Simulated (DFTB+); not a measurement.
**Energy and gradient calculation, with input and output: C₃H₇NOSi**

- system: C₃H₇NOSi
- method: GFN1-xTB, R-SCC, dispersion built in (DFTB+ 25.1)

The geometry: force field.

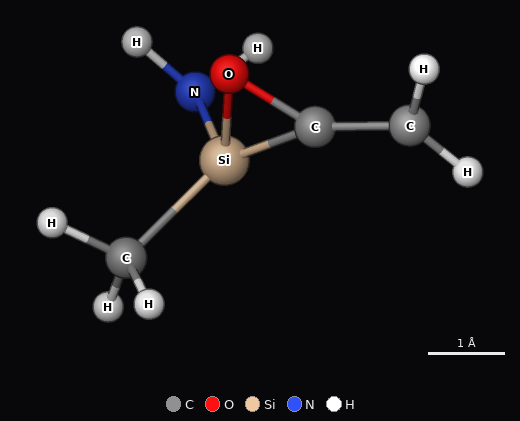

Fig. 1: The structure as given in the input (ball-and-stick view, seen at a tilt). Bond lengths as drawn: C–C 1.38 Å, C–H 1.05 to 1.13 Å, C–O 1.35 Å, C–Si 1.62 to 1.87 Å, H–N 1.02 to 1.04 Å, N–Si 1.71 Å and O–Si 1.65 Å.

Results in brief

- outcome: converged
- Mermin free energy: −19.822351 hartree
- basis functions: 43
- largest force: 11.507 eV/Å
- HOMO: −10.94 eV
- LUMO: −6.80 eV
- dipole moment: 1.31 D
- hardware: 1 thread of Intel Xeon (Sapphire Rapids), 32 GiB of memory available, shared host
- peak memory: 0.073 GiB

Notes

Settings chosen away from the usual ones: electronic_temperature.

Input file (dftb_in.hsd)
```
Geometry = GenFormat {
  <<< "mol.gen"
}
Hamiltonian = xTB {
  Method = "GFN1-xTB"
  Filling = Fermi {
    Temperature [Kelvin] = 300
  }
}
Analysis = {
  PrintForces = Yes
}
Options = {
  WriteResultsTag = Yes
}
InputVersion = 25.1
```

File mol.gen
```
13 C
C O Si N H
   1  1      2.503600     -0.580600      0.266800
   2  1      1.215000     -0.096400      0.188100
   3  2      0.546500      0.896500      0.802800
   4  3     -0.321200      0.039800     -0.304200
   5  1     -1.784700     -0.795500      0.510700
   6  4     -0.794900      1.231400     -1.434400
   7  5      3.197900     -0.069700      0.929700
   8  5      2.831600     -1.350200     -0.359900
   9  5     -2.488900     -1.200200     -0.148000
  10  5     -1.451200     -1.605100      1.198800
  11  5     -2.362100     -0.092400      1.178400
  12  5      0.082400      1.521300     -1.876800
  13  5     -1.153400      2.066300     -0.937300
```

Launch command:
```bash
dftb+ > run.log
```

The program's output
```
|  DFTB+ development version (commit: a23bfb2)

Reading input file 'dftb_in.hsd'
Parser version: 14

--------------------------------------------------------------------------------

Processed input in HSD format written to 'dftb_pin.hsd'

Starting initialization...
--------------------------------------------------------------------------------
OpenMP threads:              1
Chosen random seed:          54065874
Current stacksize:           unlimited
Mode:                        Static calculation
Self consistent charges:     Yes
SCC-tolerance:                 0.100000E-04
Max. scc iterations:                    100
Shell resolved Hubbard:      Yes
Spin polarisation:           No
Nr. of up electrons:            17.000000
Nr. of down electrons:          17.000000
Periodic boundaries:         No
Electronic solver:           Relatively robust
Mixer:                       Broyden mixer
Mixing parameter:                  0.200000
Nr. of chrg. vec. in memory:            100
Max. SCC-cycles:                        100
tblite library version:      0.3.0
-> parametrization:          GFN1-xTB
-> repulsion:                Yes
-> dispersion:               Yes
-> halogen bonding:          Yes
-> electrostatics:           Yes
   -> isotropic:             Yes
   -> anisotropic:           No
   -> third-order:           Yes
Electronic temperature:              0.950045E-03 H      0.258520E-01 eV
Initial charges:             Set automatically (system chrg:   0.000E+00)
Included shells:             C:  s, p
                             O:  s, p
                            Si:  s, p, d
                             N:  s, p
                             H:  s, s2
Extra options:
                             Mulliken analysis
                             Force calculation
Force type                   original

--------------------------------------------------------------------------------

***  Geometry step: 0

 iSCC Total electronic   Diff electronic      SCC error
    1   -0.19916729E+02    0.00000000E+00    0.14052311E+01
    2   -0.20040409E+02   -0.19916729E+02    0.99135746E+00
    3   -0.19985004E+02   -0.12367935E+00    0.57568114E+00
    4   -0.20080302E+02    0.55404864E-01    0.25583711E+00
    5   -0.20060038E+02   -0.95298322E-01    0.26277068E+00
    6   -0.20098906E+02    0.20263965E-01    0.19416142E-01
    7   -0.20098951E+02   -0.38867708E-01    0.16527008E-01
    8   -0.20098994E+02   -0.44889950E-04    0.25215698E-02
    9   -0.20098985E+02   -0.43232472E-04    0.56576915E-02
   10   -0.20098994E+02    0.94914364E-05    0.25378262E-02
   11   -0.20098995E+02   -0.89251633E-05    0.20984159E-03
   12   -0.20098995E+02   -0.19456747E-05    0.13463154E-03
   13   -0.20098995E+02   -0.11858244E-07    0.92147029E-04
   14   -0.20098995E+02   -0.42689869E-08    0.15733958E-04
   15   -0.20098995E+02   -0.41908308E-08    0.16839587E-04
   16   -0.20098995E+02    0.37289283E-10    0.10707857E-04
   17   -0.20098995E+02   -0.71121775E-10    0.78755738E-06

Total Energy:                      -19.8223505347 H         -539.3936 eV
Extrapolated to 0K:                -19.8223505347 H         -539.3936 eV
Total Mermin free energy:          -19.8223505347 H         -539.3936 eV
Force related energy:              -19.8223505347 H         -539.3936 eV

--------------------------------------------------------------------------------
--------------------------------------------------------------------------------
SCC                                    +       0.01 ( 67.7%)       0.03 ( 79.5%)
--------------------------------------------------------------------------------
Missing                                +       0.01 ( 32.3%)       0.01 ( 20.5%)
Total                                  =       0.02 (100.0%)       0.04 (100.0%)
--------------------------------------------------------------------------------
```

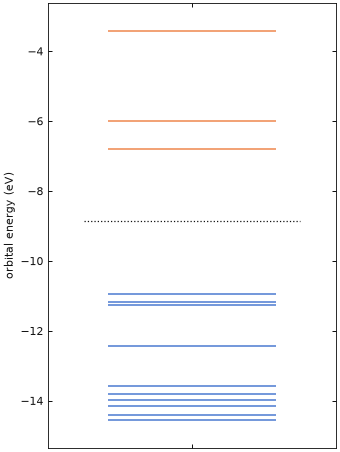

Fig. 2: Orbital energies near the frontier; the dotted line parts filled from empty levels, and levels within 0.02 eV of each other stand side by side. Highest filled −10.94 eV, lowest empty −6.80 eV, 4.14 eV apart.

The DFTB+ run behind this (13 atoms in its input) took 0.08 s of wall time on one thread of Intel Xeon Platinum 8488C (Sapphire Rapids). The machine was shared with other jobs.
